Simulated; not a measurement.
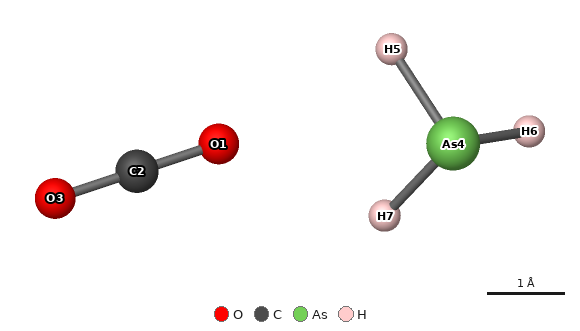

This is the input geometry for a relaxation of CH₃AsO₂. A ball-and-stick model, seen at a tilt.

The calculation used RKS PBE0-D4/def2-TZVP.

Input file:
```yaml
crystal:
  periodic: [false, false, false]
  atoms:
    - {symbol: O, position_ang: [0.092645, 0.277440, -1.502396]}
    - {symbol: C, position_ang: [-0.075069, -0.054824, -2.616175]}
    - {symbol: O, position_ang: [-0.241188, -0.386064, -3.729658]}
    - {symbol: As, position_ang: [-0.269244, 0.580082, 1.791023]}
    - {symbol: H, position_ang: [1.198487, 0.298895, 1.424100]}
    - {symbol: H, position_ang: [-0.026998, 0.132951, 3.247220]}
    - {symbol: H, position_ang: [-0.678633, -0.848281, 1.385786]}
basis:
  gaussian: {orbitals: def2-TZVP}
hamiltonian: {xc: pbe0, dispersion: d4}
relax: {f_tol: 0.005, max_steps: 200}
```

Run as
```bash
dft run in.yaml --threads 4 --pin off --events-out ev --progress --plain --max-ram 9574MiB
```

Predict the outcome.

The atom that moves furthest after the best rigid fit is O3 (1.82 Å). By element the largest moves are O 1.82 Å, H 1.56 Å, As 0.84 Å, C 0.20 Å. Some distances before and after: As4–H5 1.539 → 1.520 Å, C2–O3 1.174 → 1.157 Å. After 61 accepted moves (75 points after the start) the energy has fallen by 0.078 eV. The largest force component goes from 1.8 to 0.0041 eV/Å. The line search rejected the trial steps at points 6, 8, 11, 14, 18, 26, 28, 31 and more of the run, counted from 0. The forces were under the threshold at step 64 (counted from 0), but the run went on from there. The run took 2 min on 4 threads of Arm Neoverse V2 (shared host).

History of the run:

```json
{"step": "0", "E − E(0), eV": "0.0000", "largest force component, eV/Å": "1.7899", "note": ""}
{"step": "1", "E − E(0), eV": "-0.0445", "largest force component, eV/Å": "0.0996", "note": ""}
{"step": "2", "E − E(0), eV": "-0.0451", "largest force component, eV/Å": "0.0216", "note": ""}
{"step": "3", "E − E(0), eV": "-0.0452", "largest force component, eV/Å": "0.0092", "note": ""}
{"step": "4", "E − E(0), eV": "-0.0453", "largest force component, eV/Å": "0.0278", "note": ""}
{"step": "5", "E − E(0), eV": "-0.0455", "largest force component, eV/Å": "0.0171", "note": ""}
{"step": "6", "E − E(0), eV": "-0.0440", "largest force component, eV/Å": "0.4615", "note": "rejected"}
{"step": "7", "E − E(0), eV": "-0.0455", "largest force component, eV/Å": "0.0133", "note": ""}
{"step": "8", "E − E(0), eV": "-0.0447", "largest force component, eV/Å": "0.3459", "note": "rejected"}
{"step": "9", "E − E(0), eV": "-0.0455", "largest force component, eV/Å": "0.0096", "note": ""}
{"step": "10", "E − E(0), eV": "-0.0457", "largest force component, eV/Å": "0.0884", "note": ""}
{"step": "13", "E − E(0), eV": "-0.0461", "largest force component, eV/Å": "0.0501", "note": ""}
{"step": "17", "E − E(0), eV": "-0.0467", "largest force component, eV/Å": "0.1071", "note": ""}
{"step": "20", "E − E(0), eV": "-0.0474", "largest force component, eV/Å": "0.0452", "note": ""}
{"step": "24", "E − E(0), eV": "-0.0491", "largest force component, eV/Å": "0.0274", "note": ""}
{"step": "27", "E − E(0), eV": "-0.0504", "largest force component, eV/Å": "0.0937", "note": ""}
{"step": "31", "E − E(0), eV": "-0.0513", "largest force component, eV/Å": "0.3066", "note": "rejected"}
{"step": "34", "E − E(0), eV": "-0.0533", "largest force component, eV/Å": "0.1466", "note": ""}
{"step": "37", "E − E(0), eV": "-0.0550", "largest force component, eV/Å": "0.0485", "note": ""}
{"step": "41", "E − E(0), eV": "-0.0577", "largest force component, eV/Å": "0.0721", "note": ""}
{"step": "44", "E − E(0), eV": "-0.0609", "largest force component, eV/Å": "0.1491", "note": ""}
{"step": "48", "E − E(0), eV": "-0.0673", "largest force component, eV/Å": "0.0336", "note": ""}
{"step": "51", "E − E(0), eV": "-0.0689", "largest force component, eV/Å": "0.3451", "note": ""}
{"step": "54", "E − E(0), eV": "-0.0733", "largest force component, eV/Å": "0.0724", "note": ""}
{"step": "58", "E − E(0), eV": "-0.0759", "largest force component, eV/Å": "0.0686", "note": ""}
{"step": "61", "E − E(0), eV": "-0.0768", "largest force component, eV/Å": "0.0424", "note": ""}
{"step": "65", "E − E(0), eV": "-0.0761", "largest force component, eV/Å": "0.2477", "note": "rejected"}
{"step": "68", "E − E(0), eV": "-0.0773", "largest force component, eV/Å": "0.0334", "note": ""}
{"step": "72", "E − E(0), eV": "-0.0775", "largest force component, eV/Å": "0.0232", "note": ""}
{"step": "75", "E − E(0), eV": "-0.0775", "largest force component, eV/Å": "0.0041", "note": ""}
```

The structure at the end:

```xyz
7

O     0.8278   -0.7640   -2.3898
C    -0.0620   -0.0252   -2.4212
O    -0.9514    0.7127   -2.4679
As   -0.0091    0.0509    1.1934
H     1.2680    0.3973    1.9415
H    -0.8686    0.8570    2.1534
H    -0.2047   -1.2285    1.9906
```

The end point in the same view:

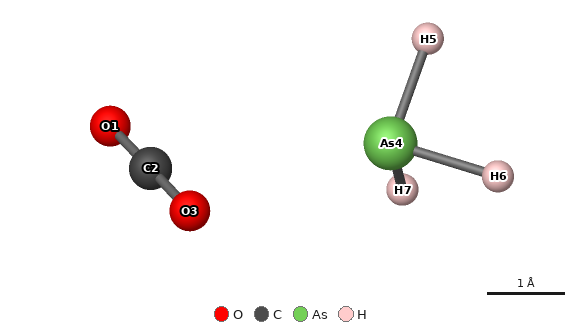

Limits of the set-up: the start holds two separate molecules, 3.1 Å apart at their closest, whose relative position is a soft coordinate.
